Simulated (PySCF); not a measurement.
# BPb (quartet) at other levels of theory

Aim: see what other levels and later steps give for BPb (quartet).

Method: each script names its method and basis; program: PySCF 2.14.0.

3 further runs of the same task are left out: 1 for a known fault of the program, 2 that didn't finish.

**1. The starting structure**

BPb (quartet): 2 atoms, charge 0, spin multiplicity 4.

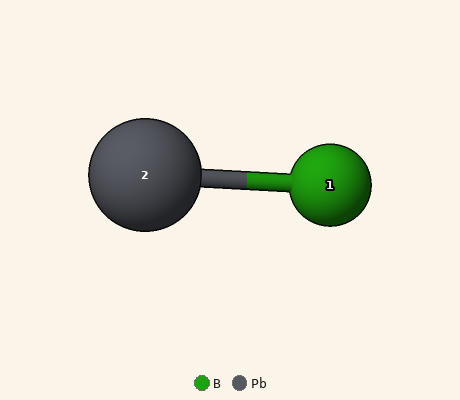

As it starts; boron green, lead dark grey; atoms are numbered from 1 in the order of the file.

**2. Base script**

Input file input.py:

```python
from pyscf import gto, scf

mol = gto.M(
    atom='B 0 0 0; Pb 0 0 1.989',
    basis='def2-svpd',
    ecp={'Pb': 'def2-svpd'},
    charge=0,
    spin=3,
    verbose=4,
)
mf = scf.UHF(mol)
mf.kernel()
mf.mulliken_pop()
mf.dip_moment()
print('orbital energies (hartree):', [e[max(0, n-3):n+3].round(4) for e, n in zip(mf.mo_energy, mol.nelec)])
```

Launch:

```sh
$ OMP_NUM_THREADS=1 python input.py
```

The log of the run:

```text
PySCF version 2.14.0

[INPUT] verbose = 4
[INPUT] num. atoms = 2
[INPUT] num. electrons = 27
[INPUT] charge = 0
[INPUT] spin (= nelec alpha-beta = 2S) = 3
[INPUT] symmetry False subgroup None
[INPUT] Mole.unit = angstrom
[INPUT] Symbol           X                Y                Z      unit          X                Y                Z       unit  Magmom
[INPUT]  1 B      0.000000000000   0.000000000000   0.000000000000 AA    0.000000000000   0.000000000000   0.000000000000 Bohr   0.0
[INPUT]  2 Pb     0.000000000000   0.000000000000   1.989000000000 AA    0.000000000000   0.000000000000   3.758665261760 Bohr   0.0

nuclear repulsion = 29.2657079945701
number of shells = 20
number of NR pGTOs = 97
number of NR cGTOs = 52
basis = def2-svpd
ecp = {'Pb': 'def2-svpd'}

******** <class 'pyscf.scf.uhf.UHF'> ********
method = UHF
initial guess = minao
damping factor = 0
level_shift factor = 0
DIIS = <class 'pyscf.scf.diis.CDIIS'>
diis_start_cycle = 1
diis_space = 8
diis_damp = 0
SCF conv_tol = 1e-09
SCF conv_tol_grad = None
SCF max_cycles = 50
direct_scf = True
direct_scf_tol = 1e-13
number electrons alpha = 15  beta = 12
Set gradient conv threshold to 3.16228e-05
init E= -191.947496762266
[... the frontier-level lines of each cycle are left out ...]

cycle= 1 E= -215.7429515149  delta_E= -23.8  |g|= 0.995  |ddm|= 9.34
cycle= 2 E= -216.120916913149  delta_E= -0.378  |g|= 0.631  |ddm|= 3.73
cycle= 3 E= -216.344168868565  delta_E= -0.223  |g|= 0.0815  |ddm|= 1.06
cycle= 4 E= -216.353854620761  delta_E= -0.00969  |g|= 0.0358  |ddm|= 0.253
cycle= 5 E= -216.356703849304  delta_E= -0.00285  |g|= 0.0209  |ddm|= 0.108
cycle= 6 E= -216.359149472705  delta_E= -0.00245  |g|= 0.0148  |ddm|= 0.124
cycle= 7 E= -216.361167318607  delta_E= -0.00202  |g|= 0.0081  |ddm|= 0.146
cycle= 8 E= -216.361832522833  delta_E= -0.000665  |g|= 0.00354  |ddm|= 0.111
cycle= 9 E= -216.361860715144  delta_E= -2.82e-05  |g|= 0.00173  |ddm|= 0.0249
cycle= 10 E= -216.361881445911  delta_E= -2.07e-05  |g|= 0.000937  |ddm|= 0.0249
cycle= 11 E= -216.361883208293  delta_E= -1.76e-06  |g|= 0.000153  |ddm|= 0.00618
cycle= 12 E= -216.361883335778  delta_E= -1.27e-07  |g|= 3.07e-05  |ddm|= 0.00176
cycle= 13 E= -216.36188333883  delta_E= -3.05e-09  |g|= 9.4e-06  |ddm|= 0.000228
cycle= 14 E= -216.361883339093  delta_E= -2.63e-10  |g|= 1.98e-06  |ddm|= 7.75e-05
Extra cycle  E= -216.361883339099  delta_E= -6.71e-12  |g|= 9.3e-07  |ddm|= 8.84e-06
converged SCF energy = -216.361883339099  <S^2> = 3.7563341  2S+1 = 4.0031658
 ** Mulliken pop       alpha | beta **
pop of  0 B 1s        0.99611 | 0.99576
pop of  0 B 2s        0.57563 | 0.41370
pop of  0 B 3s        0.26630 | 0.13748
pop of  0 B 4s       -0.01140 | 0.01482
pop of  0 B 2px       0.27047 | 0.00129
pop of  0 B 2py       0.27047 | 0.00129
pop of  0 B 2pz       0.47735 | 0.08334
pop of  0 B 3px       0.26246 | -0.00008
pop of  0 B 3py       0.26246 | -0.00008
pop of  0 B 3pz       0.19561 | -0.01138
pop of  0 B 3dxy      0.00006 | 0.00002
pop of  0 B 3dyz      0.00411 | 0.00088
pop of  0 B 3dz^2     0.00428 | 0.00446
pop of  0 B 3dxz      0.00411 | 0.00088
pop of  0 B 3dx2-y2    0.00006 | 0.00002
pop of  0 B 4dxy      0.00019 | -0.00000
pop of  0 B 4dyz      0.01212 | -0.00011
pop of  0 B 4dz^2     0.00022 | -0.00274
pop of  0 B 4dxz      0.01212 | -0.00011
pop of  0 B 4dx2-y2    0.00019 | -0.00000
pop of  1 Pb 5s        1.49508 | 1.49590
pop of  1 Pb 6s       -0.47345 | -0.47284
pop of  1 Pb 7s        0.55001 | 0.61273
pop of  1 Pb 8s        0.37178 | 0.32096
pop of  1 Pb 9s        0.01434 | -0.00159
pop of  1 Pb 5px       0.55593 | 0.56621
pop of  1 Pb 5py       0.55593 | 0.56621
pop of  1 Pb 5pz       0.54683 | 0.55321
pop of  1 Pb 6px       0.44424 | 0.43005
pop of  1 Pb 6py       0.44424 | 0.43005
pop of  1 Pb 6pz       0.45774 | 0.44882
pop of  1 Pb 7px       0.23404 | 0.00385
pop of  1 Pb 7py       0.23404 | 0.00385
pop of  1 Pb 7pz       0.37519 | 0.27491
pop of  1 Pb 8px       0.19495 | -0.00006
pop of  1 Pb 8py       0.19495 | -0.00006
pop of  1 Pb 8pz       0.16078 | 0.13321
pop of  1 Pb 5dxy      0.97062 | 0.97825
pop of  1 Pb 5dyz      0.96917 | 0.97359
pop of  1 Pb 5dz^2     0.95989 | 0.96808
pop of  1 Pb 5dxz      0.96917 | 0.97359
pop of  1 Pb 5dx2-y2    0.97062 | 0.97825
pop of  1 Pb 6dxy      0.02933 | 0.02179
pop of  1 Pb 6dyz      0.04940 | 0.02441
pop of  1 Pb 6dz^2     0.03522 | 0.03127
pop of  1 Pb 6dxz      0.04940 | 0.02441
pop of  1 Pb 6dx2-y2    0.02933 | 0.02179
pop of  1 Pb 7dxy     -0.00020 | -0.00006
pop of  1 Pb 7dyz      0.00312 | -0.00002
pop of  1 Pb 7dz^2     0.00248 | -0.00011
pop of  1 Pb 7dxz      0.00312 | -0.00002
pop of  1 Pb 7dx2-y2   -0.00020 | -0.00006
In total            15.00000 | 12.00000
 ** Mulliken atomic charges   ( Nelec_alpha | Nelec_beta ) **
charge of  0B =     -0.24236  (     3.60292      1.63944 )
charge of  1Pb =      0.24236  (    11.39708     10.36056 )
Dipole moment(X, Y, Z, Debye): -0.00000, -0.00000,  1.14124
orbital energies (hartree): [array([-0.3143, -0.3064, -0.3064,  0.0407,  0.0407,  0.0681]), array([-1.076 , -0.6202, -0.3418,  0.008 ,  0.008 ,  0.0419])]
```

Wall time 0.97 s (1 thread of Arm Neoverse V1, shared host); peak memory 0.11 GiB.

Base result: E(SCF) = -216.361883 Eh, 14 cycles, ⟨S²⟩ = 3.756, μ = 1.14 D.

The bond length is a typed value, not an optimised one. The quartet is typed in the script; nothing here shows that it is the ground state.

**3. MP2**

Edit 1 changes step after the SCF: analyze → mp2; frozen orbitals: none → 5.

input.py: that of step 2 with these lines changed.

```diff
@@ -1,2 +1,2 @@
-from pyscf import gto, scf
+from pyscf import gto, scf, mp
 
@@ -12,3 +12,3 @@
 mf.kernel()
-mf.mulliken_pop()
+mp.MP2(mf, frozen=5).kernel()
 mf.dip_moment()
```

Launch:

```sh
$ OMP_NUM_THREADS=1 python input.py
```

The log of the run:

```text
[... 36 set-up lines left out, the same as in an earlier log ...]
init E= -191.947496762266
[... the frontier-level lines of each cycle are left out ...]

cycle= 1 E= -215.7429515149  delta_E= -23.8  |g|= 0.995  |ddm|= 9.34
cycle= 2 E= -216.120916913149  delta_E= -0.378  |g|= 0.631  |ddm|= 3.73
cycle= 3 E= -216.344168868565  delta_E= -0.223  |g|= 0.0815  |ddm|= 1.06
cycle= 4 E= -216.353854620761  delta_E= -0.00969  |g|= 0.0358  |ddm|= 0.253
cycle= 5 E= -216.356703849304  delta_E= -0.00285  |g|= 0.0209  |ddm|= 0.108
cycle= 6 E= -216.359149472705  delta_E= -0.00245  |g|= 0.0148  |ddm|= 0.124
cycle= 7 E= -216.361167318607  delta_E= -0.00202  |g|= 0.0081  |ddm|= 0.146
cycle= 8 E= -216.361832522833  delta_E= -0.000665  |g|= 0.00354  |ddm|= 0.111
cycle= 9 E= -216.361860715144  delta_E= -2.82e-05  |g|= 0.00173  |ddm|= 0.0249
cycle= 10 E= -216.361881445911  delta_E= -2.07e-05  |g|= 0.000937  |ddm|= 0.0249
cycle= 11 E= -216.361883208293  delta_E= -1.76e-06  |g|= 0.000153  |ddm|= 0.00618
cycle= 12 E= -216.361883335778  delta_E= -1.27e-07  |g|= 3.07e-05  |ddm|= 0.00176
cycle= 13 E= -216.36188333883  delta_E= -3.05e-09  |g|= 9.4e-06  |ddm|= 0.000228
cycle= 14 E= -216.361883339093  delta_E= -2.63e-10  |g|= 1.98e-06  |ddm|= 7.75e-05
Extra cycle  E= -216.361883339099  delta_E= -6.71e-12  |g|= 9.3e-07  |ddm|= 8.84e-06
converged SCF energy = -216.361883339099  <S^2> = 3.7563341  2S+1 = 4.0031658

******** <class 'pyscf.mp.ump2.UMP2'> ********
nocc = (np.int64(10), np.int64(7)), nmo = (47, 47)
frozen orbitals 5
E(UMP2) = -216.492018338075  E_corr = -0.130134998975436
E(SCS-UMP2) = -216.480410904822  E_corr = -0.118527565722152
E_corr(same-spin) = -0.0434243458250442
E_corr(oppo-spin) = -0.0867106531503922
Dipole moment(X, Y, Z, Debye): -0.00000, -0.00000,  1.14124
orbital energies (hartree): [array([-0.3143, -0.3064, -0.3064,  0.0407,  0.0407,  0.0681]), array([-1.076 , -0.6202, -0.3418,  0.008 ,  0.008 ,  0.0419])]
```

Run time: 1.1 s. Hardware: 1 thread of Arm Neoverse V1, shared host; peak memory 0.14 GiB.

This run: E(SCF) = -216.361883 Eh (no change), 14 cycles, E(MP2) − E(SCF) = -0.13013 Eh, ⟨S²⟩ = 3.756, μ = 1.14 D (of the SCF density).

**4. SCF alone**

Edit 2 changes step after the SCF: analyze → none.

input.py: that of step 2 with these lines changed.

```diff
@@ -12,3 +12,2 @@
 mf.kernel()
-mf.mulliken_pop()
 mf.dip_moment()
```

Launch:

```sh
$ OMP_NUM_THREADS=1 python input.py
```

The log of the run:

```text
[... 36 set-up lines left out, the same as in an earlier log ...]
init E= -191.947496762266
[... the frontier-level lines of each cycle are left out ...]

cycle= 1 E= -215.7429515149  delta_E= -23.8  |g|= 0.995  |ddm|= 9.34
cycle= 2 E= -216.120916913149  delta_E= -0.378  |g|= 0.631  |ddm|= 3.73
cycle= 3 E= -216.344168868565  delta_E= -0.223  |g|= 0.0815  |ddm|= 1.06
cycle= 4 E= -216.353854620761  delta_E= -0.00969  |g|= 0.0358  |ddm|= 0.253
cycle= 5 E= -216.356703849304  delta_E= -0.00285  |g|= 0.0209  |ddm|= 0.108
cycle= 6 E= -216.359149472705  delta_E= -0.00245  |g|= 0.0148  |ddm|= 0.124
cycle= 7 E= -216.361167318607  delta_E= -0.00202  |g|= 0.0081  |ddm|= 0.146
cycle= 8 E= -216.361832522833  delta_E= -0.000665  |g|= 0.00354  |ddm|= 0.111
cycle= 9 E= -216.361860715144  delta_E= -2.82e-05  |g|= 0.00173  |ddm|= 0.0249
cycle= 10 E= -216.361881445911  delta_E= -2.07e-05  |g|= 0.000937  |ddm|= 0.0249
cycle= 11 E= -216.361883208293  delta_E= -1.76e-06  |g|= 0.000153  |ddm|= 0.00618
cycle= 12 E= -216.361883335778  delta_E= -1.27e-07  |g|= 3.07e-05  |ddm|= 0.00176
cycle= 13 E= -216.36188333883  delta_E= -3.05e-09  |g|= 9.4e-06  |ddm|= 0.000228
cycle= 14 E= -216.361883339093  delta_E= -2.63e-10  |g|= 1.98e-06  |ddm|= 7.75e-05
Extra cycle  E= -216.361883339099  delta_E= -6.71e-12  |g|= 9.3e-07  |ddm|= 8.84e-06
converged SCF energy = -216.361883339099  <S^2> = 3.7563341  2S+1 = 4.0031658
Dipole moment(X, Y, Z, Debye): -0.00000, -0.00000,  1.14124
orbital energies (hartree): [array([-0.3143, -0.3064, -0.3064,  0.0407,  0.0407,  0.0681]), array([-1.076 , -0.6202, -0.3418,  0.008 ,  0.008 ,  0.0419])]
```

Wall time 0.91 s (1 thread of Arm Neoverse V1, shared host).

Result: E(SCF) = -216.361883 Eh (no change), 14 cycles, ⟨S²⟩ = 3.756, μ = 1.14 D.

**5. MP2**

Edit 3 changes step after the SCF: analyze → mp2.

input.py: that of step 2 with these lines changed.

```diff
@@ -1,2 +1,2 @@
-from pyscf import gto, scf
+from pyscf import gto, scf, mp
 
@@ -12,3 +12,3 @@
 mf.kernel()
-mf.mulliken_pop()
+mp.MP2(mf).kernel()
 mf.dip_moment()
```

Launch:

```sh
$ OMP_NUM_THREADS=1 python input.py
```

The log of the run:

```text
[... 36 set-up lines left out, the same as in an earlier log ...]
init E= -191.947496762266
[... the frontier-level lines of each cycle are left out ...]

cycle= 1 E= -215.7429515149  delta_E= -23.8  |g|= 0.995  |ddm|= 9.34
cycle= 2 E= -216.120916913149  delta_E= -0.378  |g|= 0.631  |ddm|= 3.73
cycle= 3 E= -216.344168868565  delta_E= -0.223  |g|= 0.0815  |ddm|= 1.06
cycle= 4 E= -216.353854620761  delta_E= -0.00969  |g|= 0.0358  |ddm|= 0.253
cycle= 5 E= -216.356703849304  delta_E= -0.00285  |g|= 0.0209  |ddm|= 0.108
cycle= 6 E= -216.359149472705  delta_E= -0.00245  |g|= 0.0148  |ddm|= 0.124
cycle= 7 E= -216.361167318607  delta_E= -0.00202  |g|= 0.0081  |ddm|= 0.146
cycle= 8 E= -216.361832522833  delta_E= -0.000665  |g|= 0.00354  |ddm|= 0.111
cycle= 9 E= -216.361860715144  delta_E= -2.82e-05  |g|= 0.00173  |ddm|= 0.0249
cycle= 10 E= -216.361881445911  delta_E= -2.07e-05  |g|= 0.000937  |ddm|= 0.0249
cycle= 11 E= -216.361883208293  delta_E= -1.76e-06  |g|= 0.000153  |ddm|= 0.00618
cycle= 12 E= -216.361883335778  delta_E= -1.27e-07  |g|= 3.07e-05  |ddm|= 0.00176
cycle= 13 E= -216.36188333883  delta_E= -3.05e-09  |g|= 9.4e-06  |ddm|= 0.000228
cycle= 14 E= -216.361883339093  delta_E= -2.63e-10  |g|= 1.98e-06  |ddm|= 7.75e-05
Extra cycle  E= -216.361883339099  delta_E= -6.71e-12  |g|= 9.3e-07  |ddm|= 8.84e-06
converged SCF energy = -216.361883339099  <S^2> = 3.7563341  2S+1 = 4.0031658

******** <class 'pyscf.mp.ump2.UMP2'> ********
nocc = (np.int64(15), np.int64(12)), nmo = (52, 52)
E(UMP2) = -216.507862589645  E_corr = -0.145979250545604
E(SCS-UMP2) = -216.494411894538  E_corr = -0.132528555438307
E_corr(same-spin) = -0.0492075521727893
E_corr(oppo-spin) = -0.0967716983728143
Dipole moment(X, Y, Z, Debye): -0.00000, -0.00000,  1.14124
orbital energies (hartree): [array([-0.3143, -0.3064, -0.3064,  0.0407,  0.0407,  0.0681]), array([-1.076 , -0.6202, -0.3418,  0.008 ,  0.008 ,  0.0419])]
```

It took 1.2 s on 1 thread of Arm Neoverse V1, shared host.

Outcome: E(SCF) = -216.361883 Eh (no change), 14 cycles, E(MP2) − E(SCF) = -0.14598 Eh, ⟨S²⟩ = 3.756, μ = 1.14 D (of the SCF density).

[end of part 1 of 2]
